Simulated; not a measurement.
```xyz
7
charge -1, multiplicity 1
Si    0.3218   -1.8109   -0.1760
Sn    0.1616    0.7831   -0.1698
H     0.2220   -1.8461    1.3576
H    -1.1972   -1.9300   -0.3801
H    -0.0832    1.5208   -1.7371
H    -1.0354    1.6633    0.7632
H     1.6103    1.6198    0.3422
```

Work out the structure from the coordinates.

Formula H5SiSn(-). SMILES: `[SiH2-][SnH3]`. Among its groups: Si–H bond. The point group is Cs. Coordination: 1 Si trigonal pyramidal; 1 Sn tetrahedral.

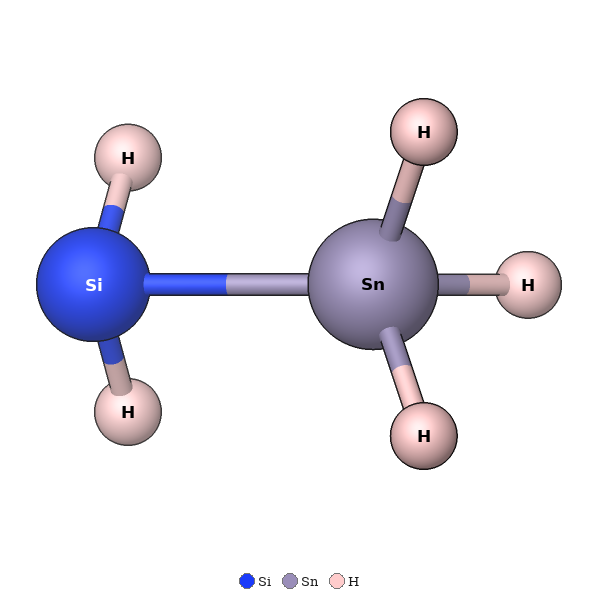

(Drawn from a calculation with the program.)

Timing: the PBE0-D4/def2-TZVPPD run behind this (7 atoms in its input) needed 3 s on 2 threads of Arm Neoverse V1. The host was shared with other jobs. The program was a development build.
